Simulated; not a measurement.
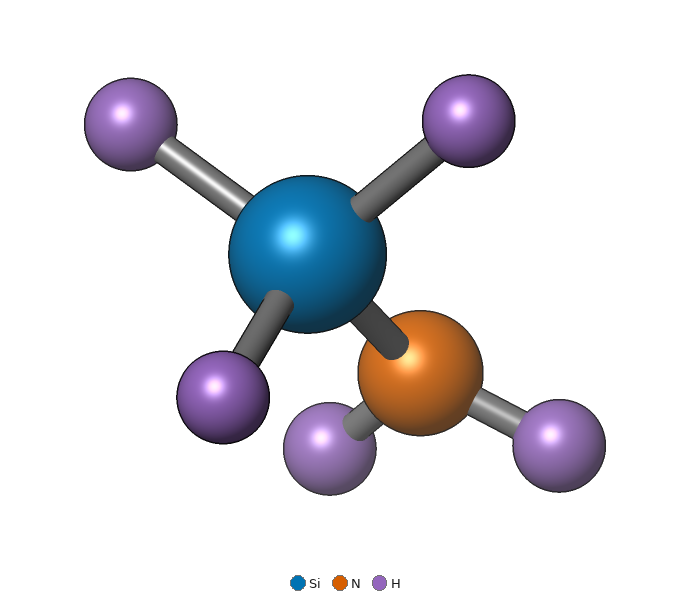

The computed structure is the end point of a PBE0-D4/def2-TZVP optimisation. No frequency run is at hand to confirm it as a minimum. Method: RKS PBE0-D4/def2-TZVP.

What is the dispersion correction?

−6.7 kJ/mol.

Estimate the dipole moment.

1.37 D.

Time and hardware: the PBE0-D4/def2-TZVP relaxation behind this (7 atoms in its input) took 9 s of wall time on 2 threads of Arm Neoverse V1. The host was shared with other jobs. The program was a development build.
